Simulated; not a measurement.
# SiC/TaC: a contact from a semiconductor to a metal, part 2 of 5

Aim: where the metal's Fermi level sits in the semiconductor's gap in SiC/TaC, and what the stack passes. The semiconductor is SiC zinc blende(111), undoped, with its far face capped by hydrogen, and the metal is TaC rock salt(111), in direct contact. After relaxation the nearest pair at the metal is Ta–Si at 3.00 Å, at a slant. The common net has a side of 3.097 Å, which strains the semiconductor by +0.0 % and the metal by -2.2 %, against typed lattice constants near PBE's. The first steps treat the bulk crystals alone.

PBE DFT, plane waves, PAW files (the session's first sound run).

So far. Step 2 (The strained electrode, electrode SiC zinc blende(111)): Little changed from the start: no atom moved by 0.005 Å and no cell edge by 0.1 %. Step 3 (The strained electrode, electrode TaC rock salt(111)): Little changed from the start: no atom moved by 0.005 Å and no cell edge by 0.1 %.

## Step 4: Relaxation

System of this step: SiC/TaC. The cell holds 18 atoms: 8 C, 6 Si, 3 Ta and 1 H. Cell: a = 3.097 Å, b = 3.097 Å, c = 36.786 Å, α = 90.0°, β = 90.0°, γ = 120.0°. Vacuum lies along c.

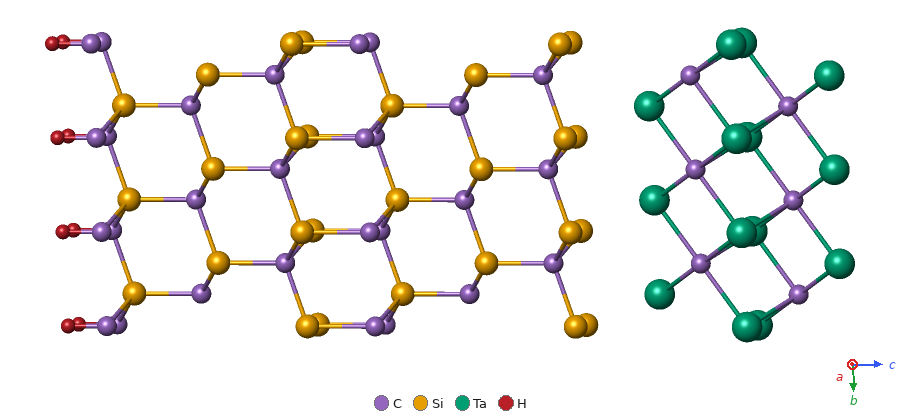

The cell of this step (carbon purple, silicon orange, tantalum teal, hydrogen red). Bonds to atoms that aren't drawn are left out. 1×3×1 cells are drawn. Some periodic images of atoms are drawn too.

The bonds at the contact set its dipole, and with it the barrier heights, so the interface is relaxed first in a short slab. The dipole correction removes the field between the unlike outer faces.

Contents of input.yaml:

```yaml
crystal:
  lattice:
    - [3.097, 0.0, 0.0]
    - [-1.5485, 2.6820806755, 0.0]
    - [0.0, 0.0, 36.7860789643]
  atoms:
    - { symbol: C, position: [0.0, 0.0, 0.2174735722] }
    - { symbol: Si, position: [0.33333333, 0.66666667, 0.2346598777] }
    - { symbol: C, position: [0.33333333, 0.66666667, 0.2862187943] }
    - { symbol: Si, position: [0.66666667, 0.33333333, 0.3034050998] }
    - { symbol: C, position: [0.66666667, 0.33333333, 0.3549640163] }
    - { symbol: Si, position: [0.0, 0.0, 0.3721503218] }
    - { symbol: C, position: [0.0, 0.0, 0.4243439791] }
    - { symbol: Si, position: [0.33333333, 0.66666667, 0.4415302847] }
    - { symbol: C, position: [0.33333333, 0.66666667, 0.4930892012] }
    - { symbol: Si, position: [0.66666667, 0.33333333, 0.5102755067] }
    - { symbol: C, position: [0.66666667, 0.33333333, 0.5618344232] }
    - { symbol: Si, position: [0.0, 0.0, 0.5790207287] }
    - { symbol: Ta, position: [0.33333333, 0.66666667, 0.6396997506] }
    - { symbol: C, position: [0.66666667, 0.33333333, 0.6754064199] }
    - { symbol: Ta, position: [0.0, 0.0, 0.7111130892] }
    - { symbol: C, position: [0.33333333, 0.66666667, 0.7468197585] }
    - { symbol: Ta, position: [0.66666667, 0.33333333, 0.7825264278] }
    - { symbol: H, position: [0.0, 0.0, 0.187570956] }
kpoints:
  mp_grid: { grid: [8, 8, 1] }
scf:
  occupations: { method: fermi_dirac, width: 0.1 }
  max_iter: 150
hamiltonian:
  xc: pbe
efield:
  axis: 3
  dipole_correction: true
relax:
  f_tol: 0.04
  max_steps: 60
output:
  forces: true
```

The run is started by

```
$ dft run input.yaml --threads 4 --pin off --max-ram 10240MiB --backend cpu --events-out ev --progress --plain --runs-dir out
```

Numbers of over 12 decimals in the logs are rounded to 6 here.

The program printed:

```text
[...]
Crystal: 18 atoms, lattice volume = 305.560 Å³
Basis set: ecut = 420 eV, 5943 PW (Γ), exchange–correlation on 48×48×500 points (8 copies of the dense FFT grid, shifted against one another)
Bands: 66, of which v1, the nominal top of the filled ones, is band 48 counted from 1 (47 counted from 0)
Symmetry: 6 space group operations
[...]
k-points: 10 of 64 (time reversal used)
[...]
SCF iter   1: F=—  HF=-35637.938517 eV  |F-HF|=—  |Δ(HF+E_count)|=         —  Δρ=6.25e-3  dr2=3.69e0  ethr=1.77e-3  p=-0.127 e·Å  D=-7.52e-2 V/Å  ΔV_dip=2.77 eV  dr2_dipole=5.48e-1  V_vac-E_F(+/−)=5.24/2.49 eV  ⟨swp⟩=9.9  Hψ=3811  notcnv=0  defer=17
efield: sawtooth ramp at fractional position 0.9350 (placed from the atoms, in the widest stretch of the axis that holds none; the zero of the levels goes with the place), width 0.1000; the density the first Hamiltonian is built on has a dipole p = -0.127 e·Å; the dipole correction subtracts the counter field D = -7.52e-2 V/Å, which shifts the + side's vacuum level by +2.77 eV against the − side's; the planar-averaged density in the ramp window peaks in size at 1.5e-4 e/Å³
[...]
SCF iter   2: F=—  HF=-35638.466981 eV  |F-HF|=—  |Δ(HF+E_count)|=   5.28e-1  Δρ=1.82e-2  dr2=3.11e1  ethr=1.77e-3  p=0.052 e·Å  D=3.09e-2 V/Å  ΔV_dip=-1.14 eV  dr2_dipole=2.75e1  V_vac-E_F(+/−)=4.88/6.02 eV  ⟨swp⟩=5.0  Hψ=1305  notcnv=0  defer=44  recentre
[...]
SCF iter  13: F=-35637.844724 eV  HF=-35637.844725 eV  |F-HF|=9.76e-7  |Δ(HF+E_count)|=   1.51e-6  Δρ=2.09e-5  dr2=2.89e-6  ethr=4.17e-8  p=-0.082 e·Å  D=-4.85e-2 V/Å  ΔV_dip=1.78 eV  dr2_dipole=1.09e-8  V_vac-E_F(+/−)=4.91/3.13 eV  ⟨swp⟩=4.9  Hψ=2110  notcnv=0
WARN: efield: at this solve's end the planar-averaged density reaches 3.79e-5 e/Å³ inside the ramp window [0.9079, 0.0622] (bound 1e-5 e/Å³); the window's nearer edge stands 4.61 Å from this solve's nearest atom along the axis. Its work functions, free energy, forces, stress, dipole, levels and responses can be off, and this figure does not tell by how much. A short vacuum, a low `basis.ecutwfc` or `basis.ecutrho_ratio` and negative occupations (`scf.occupations.method`) can put density there. See the manual's quickstart, § The vacuum guard
SCF 1 converged in 13 iterations: F = -35637.844724 eV  dr2 = 2.89e-6
[...]
relax step   1: F+E_penalty+E_count = -35637.84472450 eV  Δ(F+E_penalty+E_count) = +0.000e0 eV  max|allowed force component| = 1.868e0 eV/Å  Δτ_max = 0.0000 Å  (13 SCF iters, dr2 threshold 4.00e-5 eV, accepted)
[...]
SCF iter   1: F=—  HF=-35638.179376 eV  |F-HF|=—  |Δ(HF+E_count)|=         —  Δρ=9.46e-3  dr2=1.14e0  ethr=1.21e-3  p=-0.082 e·Å  D=-4.85e-2 V/Å  ΔV_dip=1.78 eV  dr2_dipole=3.35e-2  V_vac-E_F(+/−)=4.93/3.15 eV  ⟨swp⟩=1.1  Hψ=2546  notcnv=0  defer=37
efield: sawtooth ramp at fractional position 0.9350 (handed on by an earlier solve), width 0.1000; the density the first Hamiltonian is built on has a dipole p = -0.082 e·Å; the dipole correction subtracts the counter field D = -4.85e-2 V/Å, which shifts the + side's vacuum level by +1.78 eV against the − side's; the planar-averaged density in the ramp window peaks in size at 3.7e-5 e/Å³
[...]
SCF iter   2: F=—  HF=-35638.118770 eV  |F-HF|=—  |Δ(HF+E_count)|=   6.06e-2  Δρ=5.18e-3  dr2=4.29e-1  ethr=1.19e-3  p=-0.120 e·Å  D=-7.11e-2 V/Å  ΔV_dip=2.62 eV  dr2_dipole=8.11e-2  V_vac-E_F(+/−)=4.85/2.24 eV  ⟨swp⟩=4.0  Hψ=1448  notcnv=0  defer=45
[...]
SCF iter   8: F=-35638.059804 eV  HF=-35638.059860 eV  |F-HF|=5.61e-5  |Δ(HF+E_count)|=   1.33e-5  Δρ=6.83e-5  dr2=6.32e-5  ethr=1.04e-7  p=-0.080 e·Å  D=-4.75e-2 V/Å  ΔV_dip=1.75 eV  dr2_dipole=3.85e-6  V_vac-E_F(+/−)=4.89/3.15 eV  ⟨swp⟩=4.0  Hψ=2525  notcnv=0
[...]
SCF 2 converged in 8 iterations: F = -35638.059804 eV  dr2 = 6.32e-5
[...]
relax step   2: F+E_penalty+E_count = -35638.05980425 eV  Δ(F+E_penalty+E_count) = -2.151e-1 eV  max|allowed force component| = 6.698e-1 eV/Å  Δτ_max = 0.1942 Å  (8 SCF iters, dr2 threshold 1.00e-4 eV, accepted)
SCF iter   1: F=—  HF=-35638.136038 eV  |F-HF|=—  |Δ(HF+E_count)|=         —  Δρ=5.10e-3  dr2=4.76e-1  ethr=2.88e-3  p=-0.080 e·Å  D=-4.75e-2 V/Å  ΔV_dip=1.75 eV  dr2_dipole=2.51e-2  V_vac-E_F(+/−)=4.90/3.16 eV  ⟨swp⟩=3.9  Hψ=1266  notcnv=0  defer=55
[...]
SCF iter   7: F=-35638.105181 eV  HF=-35638.105191 eV  |F-HF|=9.27e-6  |Δ(HF+E_count)|=   2.31e-7  Δρ=4.86e-5  dr2=1.73e-5  ethr=2.92e-8  p=-0.079 e·Å  D=-4.69e-2 V/Å  ΔV_dip=1.72 eV  dr2_dipole=6.15e-7  V_vac-E_F(+/−)=4.91/3.19 eV  ⟨swp⟩=5.8  Hψ=2422  notcnv=0
[...]
SCF 3 converged in 7 iterations: F = -35638.105181 eV  dr2 = 1.73e-5
relax step   3: F+E_penalty+E_count = -35638.10518124 eV  Δ(F+E_penalty+E_count) = -4.538e-2 eV  max|allowed force component| = 2.181e-1 eV/Å  Δτ_max = 0.0789 Å  (7 SCF iters, dr2 threshold 2.80e-5 eV, accepted)
[...]
relax step   4: F+E_penalty+E_count = -35638.10827690 eV  Δ(F+E_penalty+E_count) = -3.096e-3 eV  max|allowed force component| = 7.315e-2 eV/Å  Δτ_max = 0.0134 Å  (6 SCF iters, dr2 threshold 5.05e-6 eV, accepted)
SCF iter   1: F=—  HF=-35638.108768 eV  |F-HF|=—  |Δ(HF+E_count)|=         —  Δρ=2.74e-4  dr2=3.10e-4  ethr=6.36e-6  p=-0.076 e·Å  D=-4.52e-2 V/Å  ΔV_dip=1.66 eV  dr2_dipole=2.85e-5  V_vac-E_F(+/−)=4.91/3.25 eV  ⟨swp⟩=2.0  Hψ=1034  notcnv=0  defer=56
[...]
SCF iter   9: F=-35638.108575 eV  HF=-35638.108575 eV  |F-HF|=1.50e-8  |Δ(HF+E_count)|=   3.30e-8  Δρ=1.19e-6  dr2=2.53e-8  ethr=1.04e-10  p=-0.075 e·Å  D=-4.46e-2 V/Å  ΔV_dip=1.64 eV  dr2_dipole=4.13e-10  V_vac-E_F(+/−)=4.91/3.27 eV  ⟨swp⟩=4.6  Hψ=1926  notcnv=0
[...]
SCF 5 converged in 9 iterations: F = -35638.108575 eV  dr2 = 2.53e-8
relax step   5: F+E_penalty+E_count = -35638.10857453 eV  Δ(F+E_penalty+E_count) = -2.976e-4 eV  max|allowed force component| = 1.133e-2 eV/Å  Δτ_max = 0.0035 Å  (9 SCF iters, accepted)
SCF converged after 9 iterations
Free energy (F): -35638.108575 eV
[...]
Internal energy: -35637.969205 eV  (E = F + TS)
E sigma→0 (E₀):  -35638.038890 eV
Entropy (-TS):   -0.139370 eV (-7.743 meV/atom)
Fermi energy:    6.695254 eV
Dipole field:    D = -0.044666 V/Å  (p = -0.075424 e·Å, saw-weighted, corrected)
Work function:   Φ+ = 4.9094 eV   Φ− = 3.2669 eV
Levels:          The Fermi level and band energies are counted from a zero that moves with the ramp; work functions are not
Vacuum region:   at the solve's end the planar-averaged density reaches 3.87e-5 e/Å³ inside the ramp window [0.9079, 0.0622] (bound 1e-5 e/Å³)
[...]
--- Forces (eV/Å), atoms counted from 1 ---
  atom   1  C     -0.00000000     0.00000000     0.00045569
  atom   2  Si     0.00000000    -0.00000000     0.00097448
  atom   3  C     -0.00000000     0.00000000    -0.00027061
  atom   4  Si     0.00000000    -0.00000000    -0.00328641
  atom   5  C     -0.00000000     0.00000000     0.00606165
  atom   6  Si     0.00000000    -0.00000000    -0.00426598
  atom   7  C     -0.00000000     0.00000000     0.00154083
  atom   8  Si     0.00000000    -0.00000000    -0.00246080
  atom   9  C     -0.00000000     0.00000000     0.00088045
  atom  10  Si     0.00000000    -0.00000000     0.00090624
  atom  11  C     -0.00000000     0.00000000     0.00121605
  atom  12  Si     0.00000000    -0.00000000    -0.00173699
  atom  13  Ta    -0.00000000     0.00000000     0.01133419
  atom  14  C      0.00000000    -0.00000000    -0.01116748
  atom  15  Ta    -0.00000000     0.00000000    -0.00232959
  atom  16  C     -0.00000000     0.00000000    -0.00339464
  atom  17  Ta     0.00000000    -0.00000000     0.00639861
  atom  18  H      0.00000000    -0.00000000    -0.00078569
  max |Σ_I F_I| component: 7.00e-5 eV/Å
--- Relaxed structure (5 steps of the walk, 5 accepted, 0 SCFs on fresh bases) ---
  F+E_penalty+E_count = -35638.10857453 eV   max|allowed force component| = 1.133e-2 eV/Å
  atoms:
    - { symbol: C, position: [0, 0, 0.217463] }
    - { symbol: Si, position: [0.333333, 0.666667, 0.233670] }
    - { symbol: C, position: [0.333333, 0.666667, 0.285197] }
    - { symbol: Si, position: [0.666667, 0.333333, 0.302414] }
    - { symbol: C, position: [0.666667, 0.333333, 0.353955] }
    - { symbol: Si, position: [-4.425734367915949e-19, 0, 0.371143] }
    - { symbol: C, position: [-7.220872125041132e-19, 0, 0.422701] }
    - { symbol: Si, position: [0.333333, 0.666667, 0.439879] }
    - { symbol: C, position: [0.333333, 0.666667, 0.491463] }
    - { symbol: Si, position: [0.666667, 0.333333, 0.508570] }
    - { symbol: C, position: [0.666667, 0.333333, 0.560252] }
    - { symbol: Si, position: [0, 0, 0.579219] }
    - { symbol: Ta, position: [0.333333, 0.666667, 0.644709] }
    - { symbol: C, position: [0.666667, 0.333333, 0.677545] }
    - { symbol: Ta, position: [1.243579789646167e-18, 0, 0.713942] }
    - { symbol: C, position: [0.333333, 0.666667, 0.750152] }
    - { symbol: Ta, position: [0.666667, 0.333333, 0.782428] }
    - { symbol: H, position: [0, 0, 0.187398] }
```

Run time: 26 s. Hardware: 4 threads of Arm Neoverse V1, shared host; peak memory 0.8 GiB; 99 s of CPU time.

The steps of the relaxation:

```tsv
step	energy less that of the first step (eV)	largest force component (eV/Å)
1	0.0000	1.8678
2	-0.2151	0.6698
3	-0.2605	0.2181
4	-0.2636	0.0731
5	-0.2639	0.0113
```

The run keeps the 6 symmetry operations that it works with, so distortions that break them were not tested.

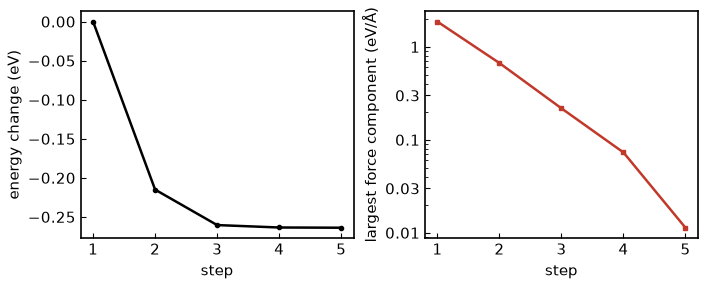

Energy and largest force along the relaxation.

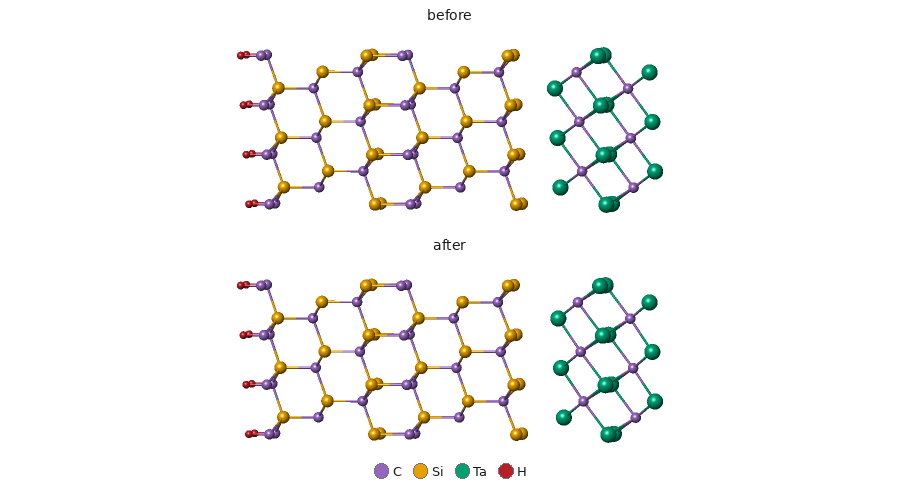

The structure before and after the relaxation, drawn at the same scale. Bonds to atoms that aren't drawn are left out.

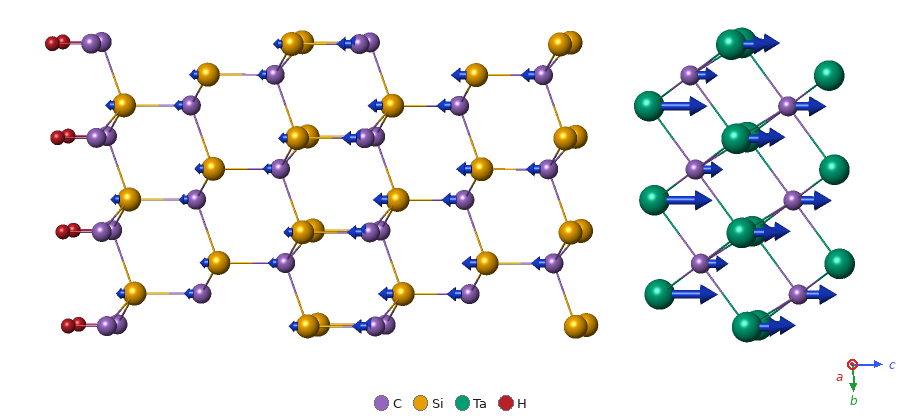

Displacements in the relaxation, exaggerated; the longest in the cell stands for 0.18 Å. Bonds to atoms that aren't drawn are left out. 1×3×1 cells are drawn. Some periodic images of atoms are drawn too.

The atoms that moved most (Å):

```tsv
atom	dx	dy	dz	length
Ta13	0.000	0.000	0.184	0.184
C16	0.000	0.000	0.123	0.123
Ta15	0.000	0.000	0.104	0.104
C14	0.000	0.000	0.079	0.079
Si10	0.000	0.000	-0.063	0.063
Si8	0.000	0.000	-0.061	0.061
C7	0.000	0.000	-0.060	0.060
C9	0.000	0.000	-0.060	0.060
```

Numbers from this step:

```
free energy  : -35638.1086 eV
Fermi energy : 6.695 eV
```

The largest force component on a free atom ends at 0.011 eV/Å. At one or more of this run's solves the program warned of density in the dipole ramp over its bound, where dipole, forces and levels can be off.

(Continued in part 3 of 5.)

[Logs are printed without paths, hosts, clocks, repeated set-up lines and the standing remarks that a program may print on its own settings, such as how far it seeks lower states.]

[Hosts, paths, dates, database ids (printed as entryN), source tags and the programs' standing remarks are cut or masked in the printed files.]
